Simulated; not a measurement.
```xyz
12

N    -1.8026   -1.2590    0.9085
B    -0.5372   -1.2009    0.3045
C     0.3167    0.0939    0.3543
N     1.7827   -0.0096   -0.0339
Si    0.8745    0.8173   -1.2751
H    -2.4048   -2.0663    0.8393
H    -2.2078   -0.4991    1.4392
H    -0.1498   -2.1629   -0.3031
H     0.0728    0.8737    1.0908
H     2.3842    0.5393    0.5776
H     0.7510    0.1347   -2.5819
H     0.8994    2.3002   -1.3707
```

Theory: RKS r2SCAN-D4/6-31G*.

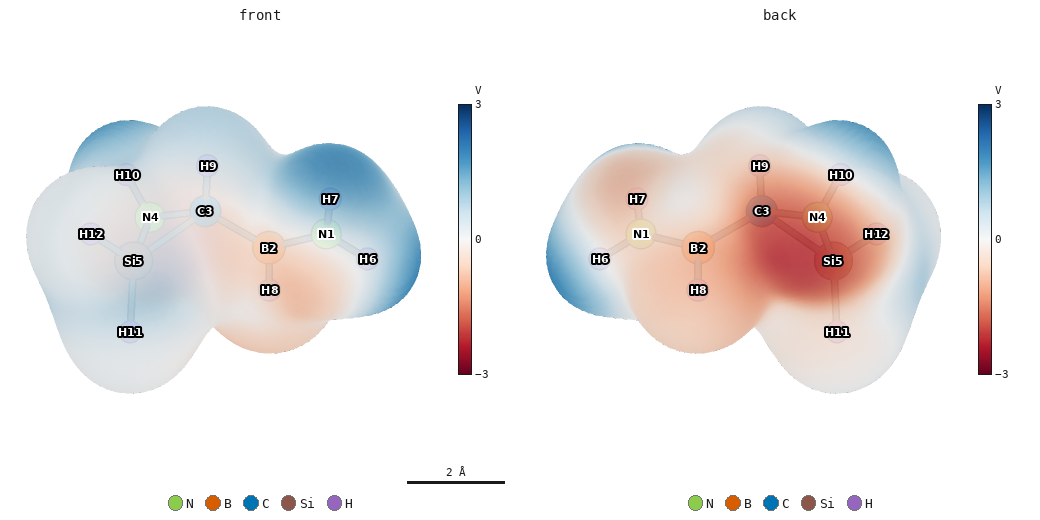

CH$_{7}$BN$_{2}$Si. The electrostatic potential painted on the density surface at 0.002 e/bohr³, seen from the front and from behind; red is negative and blue positive.

**Where is the surface potential most negative and most positive?**

The most negative region (about −2.2 V, or −51 kcal/mol for a unit charge) lies over N4, the most positive (about +1.8 V, or +42 kcal/mol for a unit charge) over H6 and H7. N4 is a likely acceptor of a hydrogen bond.

Timing: the r2SCAN-D4/6-31G* relaxation behind this (12 atoms in its input) took 49 s of wall time on 2 threads of Arm Neoverse V2, with a peak memory of 0.17 GiB. The host was shared, and the program was a development build.
